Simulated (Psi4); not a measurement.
**Single-point calculation, with input and output: C3H3N (charge +1)**

- system: C3H3N (Z-propargylimine), charge +1, multiplicity 2
- method: wB97M-V/def2-SVPD, UKS (Psi4 1.11)

The geometry is that of the parent species in another charge or spin state. The geometry comes from this level: PBE0-D4/def2-TZVP.

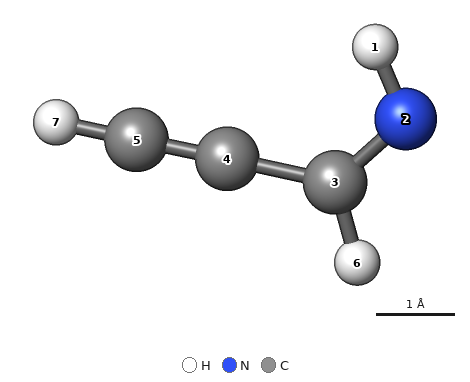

The input geometry (ball-and-stick view, seen at a tilt; atoms are numbered from 1 in the order of the input).

Results in brief:

```tsv
quantity	value
outcome	converged
total energy	−170.197643 hartree
basis functions	104
⟨S²⟩	0.765
hardware	1 thread of Intel Xeon @ 2.50GHz (Skylake/Cascade Lake), 32 GiB of memory available, shared host
wall time	5.6 min
peak memory	1.2 GiB
```

Input file (calc.py):
```python
import psi4

psi4.set_memory(2200000000)
psi4.set_num_threads(1)
psi4.set_output_file('run.log', False)

with open('c3h3n.xyz') as f:
    atoms = ''.join(f.readlines()[2:])
m = psi4.geometry('1 2\n' + atoms + 'symmetry c1\nno_reorient\nno_com')

psi4.set_options({
    'basis': 'def2-SVPD',
    'reference': 'uks',
    'puream': True,
    'e_convergence': 1e-09,
    'd_convergence': 1e-08,
    'scf_type': 'pk',
    'dft_radial_points': 99,
    'dft_spherical_points': 590,
    'maxiter': 100,
})

result, w = psi4.energy("wb97m-v", return_wfn=True)
print(f'total energy {result:.8f} hartree = {result * 27.211386:.5f} eV')
```

File c3h3n.xyz:
```
7
C3H3N
H      0.042980    -1.921630     0.276790
N      0.571870    -1.414880     0.988450
C      0.520410    -0.165300     0.774280
C     -0.170650     0.476280    -0.301020
C     -0.748370     1.024920    -1.201350
H      1.046470     0.497080     1.464630
H     -1.262700     1.503530    -2.001770
```

Command:
```bash
python calc.py
```

Log:
```
h
    h
    h

    -----------------------------------------------------------------------

    Memory:     2.0 GiB
    Threads:    1
                ecpint, einsums, f̶o̶r̶t̶e̶, gauxc, gcp, g̶d̶m̶a̶, geometric, g̶p̶u̶_̶d̶f̶c̶c̶,
                i̶n̶t̶e̶g̶r̶a̶t̶o̶r̶x̶x̶, i̶p̶i̶, libefp, m̶d̶i̶, m̶p̶2̶d̶, m̶r̶c̶c̶, ooo,
                o̶p̶e̶n̶f̶e̶r̶m̶i̶o̶n̶p̶s̶i̶4̶, pcmsolver, p̶s̶i̶4̶f̶o̶c̶k̶c̶i̶, p̶s̶i̶x̶a̶s̶,
                p̶y̶e̶i̶n̶s̶u̶m̶s̶, r̶e̶s̶p̶, s̶i̶m̶i̶n̶t̶, s̶n̶s̶m̶p̶2̶,
                v̶2̶r̶d̶m̶_̶c̶a̶s̶s̶c̶f̶

   => Loading Basis Set <=

    Name: DEF2-SVPD
    Role: ORBITAL
    Keyword: BASIS

         ---------------------------------------------------------
                                   SCF
                              UKS Reference
                        1 Threads,   2098 MiB Core
         ---------------------------------------------------------

  ==> Geometry <==

    Molecular point group: c1
    Full point group: C1

    Geometry (in Angstrom), charge = 1, multiplicity = 2:

       Center              X                  Y                   Z               Mass
    ------------   -----------------  -----------------  -----------------  -----------------
         H            0.042980000000    -1.921630000000     0.276790000000     1.007825032230
         N            0.571870000000    -1.414880000000     0.988450000000    14.003074004430
         C            0.520410000000    -0.165300000000     0.774280000000    12.000000000000
         C           -0.170650000000     0.476280000000    -0.301020000000    12.000000000000
         C           -0.748370000000     1.024920000000    -1.201350000000    12.000000000000
         H            1.046470000000     0.497080000000     1.464630000000     1.007825032230
         H           -1.262700000000     1.503530000000    -2.001770000000     1.007825032230

  Running in c1 symmetry.

  Rotational constants: A =      1.85488  B =      0.16206  C =      0.14904 [cm^-1]
  Rotational constants: A =  55607.75826  B =   4858.47561  C =   4468.09599 [MHz]
  Nuclear repulsion =   90.646063276904499

  Charge       = 1
  Multiplicity = 2
  Electrons    = 27
  Nalpha       = 14
  Nbeta        = 13

  ==> Algorithm <==

  SCF Algorithm Type is PK.
  DIIS enabled.
  MOM disabled.
  Fractional occupation disabled.
  Guess Type is SAD.
  Energy threshold   = 1.00e-09
  Density threshold  = 1.00e-08
  Integral threshold = 1.00e-12

  ==> Primary Basis <==

  Basis Set: DEF2-SVPD
    Blend: DEF2-SVPD
    Number of shells: 44
    Number of basis functions: 104
    Number of Cartesian functions: 112
    Spherical Harmonics?: true
    Max angular momentum: 2

  ==> DFT Potential <==

   => LibXC <=

    Version 7.1.2

   => Composite Functional: WB97M-V <=

    wB97M-V Hyb-GGA Exchange-Correlation Functional

    Deriv               =              1
    GGA                 =           TRUE
    Meta                =           TRUE

    Exchange Hybrid     =           TRUE
    MP2 Hybrid          =          FALSE

   => Exchange-Correlation Functionals <=

    1.0000   wB97M-V exchange-correlation functional

   => Exact (HF) Exchange <=

    0.8500            HF,LR [omega = 0.3000]
    0.1500               HF

   => LibXC Density Thresholds  <==

    XC_HYB_MGGA_XC_WB97M_V:  1.00E-13

   => VV10 Non-Local Parameters <=

    VV10 B              =     6.0000E+00
    VV10 C              =     1.0000E-02

   => Molecular Quadrature <=

    Radial Scheme          =       TREUTLER
    Pruning Scheme         =           NONE
    Nuclear Scheme         =       TREUTLER

    Blocking Scheme        =         OCTREE
    BS radius alpha        =              1
    Pruning alpha          =              1
    Radial Points          =             99
    Spherical Points       =            590
    Total Points           =         391983
    Total Blocks           =           2840
    Max Points             =            256
    Max Functions          =            103
    Weights Tolerance      =       1.00E-15

  ==> Integral Setup <==

  Using in-core PK algorithm.
   Calculation information:
      Number of atoms:                   7
      Number of AO shells:              44
      Number of primitives:             74
      Number of atomic orbitals:       112
      Number of basis functions:       104

      Integral cutoff                 1.00e-12
      Number of threads:                 1

  Performing in-core PK
  Using 44725590 doubles for integral storage.
  We computed 476403 shell quartets total.
  Whereas there are 490545 unique shell quartets.

  Computing range-separated integrals for PK
  We computed 476403 wK shell quartets total.
  Whereas there are 490545 wK unique shell quartets.

  ==> DiskJK: Disk-Based J/K Matrices <==

    J tasked:                  Yes
    K tasked:                  Yes
    wK tasked:                 Yes
    Omega:               3.000E-01
    Memory [MiB]:              892
    Schwarz Cutoff:          1E-12

  Cached 25.0% of DFT collocation blocks in 0.649 [GiB].

  Minimum eigenvalue in the overlap matrix is 3.5017736784E-05.
  Reciprocal condition number of the overlap matrix is 4.2548200000E-06.
    Using symmetric orthogonalization.

  ==> Pre-Iterations <==

  SCF Guess: Superposition of Atomic Densities via on-the-fly atomic UHF (no occupation information).

   -------------------------
    Irrep   Nso     Nmo
   -------------------------
     A        104     104
   -------------------------
    Total     104     104
   -------------------------

  ==> Iterations <==

                        Total Energy        Delta E     RMS |[F,P]|

   @UKS iter SAD:  -169.70403010834681   -1.69704e+02   0.00000e+00
   @UKS iter   1:  -170.11964530875250   -4.15615e-01   3.25616e-03 DIIS/ADIIS
   @UKS iter   2:  -170.15660982996806   -3.69645e-02   2.47613e-03 DIIS/ADIIS
   @UKS iter   3:  -170.19158135401111   -3.49715e-02   7.50368e-04 DIIS/ADIIS
   @UKS iter   4:  -170.19549382369985   -3.91247e-03   3.00686e-04 DIIS/ADIIS
   @UKS iter   5:  -170.19669991705069   -1.20609e-03   1.30547e-04 DIIS/ADIIS
   @UKS iter   6:  -170.19721092224106   -5.11005e-04   8.37927e-05 DIIS
   @UKS iter   7:  -170.19751098256498   -3.00060e-04   4.95392e-05 DIIS
   @UKS iter   8:  -170.19760080099314   -8.98184e-05   2.08108e-05 DIIS
   @UKS iter   9:  -170.19763077704027   -2.99760e-05   1.03716e-05 DIIS
   @UKS iter  10:  -170.19764101480536   -1.02378e-05   4.03797e-06 DIIS
   @UKS iter  11:  -170.19764249538699   -1.48058e-06   1.84815e-06 DIIS
   @UKS iter  12:  -170.19764278231705   -2.86930e-07   7.95961e-07 DIIS
   @UKS iter  13:  -170.19764284098176   -5.86647e-08   4.18766e-07 DIIS
   @UKS iter  14:  -170.19764285580936   -1.48276e-08   2.49731e-07 DIIS
   @UKS iter  15:  -170.19764286212805   -6.31869e-09   1.19399e-07 DIIS
   @UKS iter  16:  -170.19764286328703   -1.15898e-09   5.91099e-08 DIIS
   @UKS iter  17:  -170.19764286341319   -1.26164e-10   3.40975e-08 DIIS
   @UKS iter  18:  -170.19764286343471   -2.15152e-11   1.43553e-08 DIIS
   @UKS iter  19:  -170.19764286344278   -8.07177e-12   7.56240e-09 DIIS
  Energy and wave function converged.

  ==> Post-Iterations <==

   Electrons on quadrature grid:
      Nalpha   =   13.9999999475 ; deviation = -5.252e-08
      Nbeta    =   12.9999999207 ; deviation = -7.930e-08
      Ntotal   =   26.9999998682 ; deviation = -1.318e-07

   @Spin Contamination Metric:   1.541540214E-02
   @S^2 Expected:                7.500000000E-01
   @S^2 Observed:                7.654154021E-01
   @S   Expected:                5.000000000E-01
   @S   Observed:                5.000000000E-01

    Orbital Energies [Eh]
    ---------------------

    Alpha Occupied:

       1A    -14.896295     2A    -10.728138     3A    -10.623693
       4A    -10.612796     5A     -1.367323     6A     -1.130049
       7A     -1.041376     8A     -0.961475     9A     -0.870421
      10A     -0.849891    11A     -0.781695    12A     -0.752721
      13A     -0.629625    14A     -0.627813

    Alpha Virtual:

      15A     -0.243898    16A     -0.129949    17A     -0.096858
      18A     -0.079210    19A     -0.052849    20A     -0.047019
      21A     -0.029717    22A     -0.005920    23A      0.028656
      24A      0.036937    25A      0.041042    26A      0.049273
      27A      0.083675    28A      0.100232    29A      0.101880
      30A      0.109374    31A      0.148827    32A      0.155012
      33A      0.172984    34A      0.177183    35A      0.190748
      36A      0.200013    37A      0.217755    38A      0.224018
      39A      0.232363    40A      0.249101    41A      0.253748
      42A      0.274394    43A      0.287432    44A      0.289035
      45A      0.299317    46A      0.329606    47A      0.347957
      48A      0.364833    49A      0.383645    50A      0.389288
      51A      0.431668    52A      0.440647    53A      0.508182
      54A      0.513293    55A      0.523671    56A      0.566512
      57A      0.592648    58A      0.707109    59A      0.769502
      60A      0.784081    61A      0.797045    62A      0.839260
      63A      0.874115    64A      0.887538    65A      0.890381
      66A      0.914177    67A      0.968496    68A      0.998618
      69A      1.011611    70A      1.035597    71A      1.061748
      72A      1.126039    73A      1.277010    74A      1.311999
      75A      1.342626    76A      1.347836    77A      1.416997
      78A      1.451038    79A      1.474018    80A      1.551172
      81A      1.563386    82A      1.607228    83A      1.660722
      84A      1.690406    85A      1.746453    86A      1.814518
      87A      1.835182    88A      1.882940    89A      1.898820
      90A      1.946285    91A      1.982011    92A      2.045997
      93A      2.135706    94A      2.254603    95A      2.347293
      96A      2.476492    97A      2.488661    98A      2.711459
      99A      2.773917   100A      2.917343   101A      2.950511
     102A      3.145356   103A      3.225013   104A      3.741825

    Beta Occupied:

       1A    -14.875220     2A    -10.728977     3A    -10.623905
       4A    -10.610455     5A     -1.336879     6A     -1.122152
       7A     -1.027685     8A     -0.939036     9A     -0.849741
      10A     -0.828159    11A     -0.761137    12A     -0.623413
      13A     -0.621769

    Beta Virtual:

      14A     -0.382500    15A     -0.234035    16A     -0.125363
      17A     -0.092967    18A     -0.076316    19A     -0.051352
      20A     -0.046799    21A     -0.027485    22A      0.001009
      23A      0.032022    24A      0.038665    25A      0.042178
      26A      0.050628    27A      0.087883    28A      0.102854
      29A      0.103001    30A      0.114279    31A      0.149738
      32A      0.156955    33A      0.174487    34A      0.180871
      35A      0.194830    36A      0.202557    37A      0.220398
      38A      0.225178    39A      0.235148    40A      0.250482
      41A      0.254883    42A      0.275297    43A      0.289396
      44A      0.289944    45A      0.308446    46A      0.340237
      47A      0.348744    48A      0.366902    49A      0.387715
      50A      0.392646    51A      0.435938    52A      0.442583
      53A      0.512362    54A      0.516293    55A      0.531980
      56A      0.570056    57A      0.590451    58A      0.709823
      59A      0.770156    60A      0.782236    61A      0.798351
      62A      0.845155    63A      0.881393    64A      0.889186
      65A      0.892309    66A      0.915035    67A      0.976946
      68A      1.017948    69A      1.018993    70A      1.040336
      71A      1.102008    72A      1.127151    73A      1.292764
      74A      1.313023    75A      1.344299    76A      1.361944
      77A      1.422852    78A      1.454307    79A      1.478939
      80A      1.553120    81A      1.565623    82A      1.624032
      83A      1.664938    84A      1.715790    85A      1.755862
      86A      1.822440    87A      1.846558    88A      1.887474
      89A      1.908958    90A      1.956266    91A      1.985603
      92A      2.063372    93A      2.142594    94A      2.269839
      95A      2.400762    96A      2.499996    97A      2.516521
      98A      2.730572    99A      2.778749   100A      2.924673
     101A      2.981774   102A      3.168985   103A      3.285279
     104A      3.743997

    Final Occupation by Irrep:
              A
    DOCC [    13 ]
    SOCC [     1 ]
    NA   [    14 ]
    NB   [    13 ]

  @UKS Final Energy:  -170.19764286344278

   => Energetics <=

    Nuclear Repulsion Energy =             90.6460632769044992
    One-Electron Energy =                -400.3373436208061094
    Two-Electron Energy =                 156.2294202206053910
    DFT Exchange-Correlation Energy =     -16.8454329898775583
    Empirical Dispersion Energy =           0.0000000000000000
    VV10 Nonlocal Energy =                  0.1096502497310010
    Total Energy =                       -170.1976428634427805

  UHF NO Occupations:
  HONO-2 :   12  A 1.9992539
  HONO-1 :   13  A 1.9936831
  HONO-0 :   14  A 1.0000000
  LUNO+0 :   15  A 0.0063169
  LUNO+1 :   16  A 0.0007461
  LUNO+2 :   17  A 0.0002573
  LUNO+3 :   18  A 0.0002275

Computation Completed

Properties will be evaluated at   0.000000,   0.000000,   0.000000 [a0]

Properties computed using the SCF density matrix

 Multipole Moments:

 ------------------------------------------------------------------------------------
     Multipole            Electronic (a.u.)      Nuclear  (a.u.)        Total (a.u.)
 ------------------------------------------------------------------------------------

 L = 1.  Multiply by 2.5417464519 to convert [e a0] to [Debye]
 Dipole X            :         -2.5735631            2.7177663            0.1442032
 Dipole Y            :          2.9320000           -3.4199885           -0.4879885
 Dipole Z            :         -4.0640489            4.3279642            0.2639152
 Magnitude           :                                                    0.5732177

 ------------------------------------------------------------------------------------

	total time  =        336 seconds =       5.60 minutes
```

Standard output:
```
total energy -170.19764286 hartree = -4631.31376 eV
```
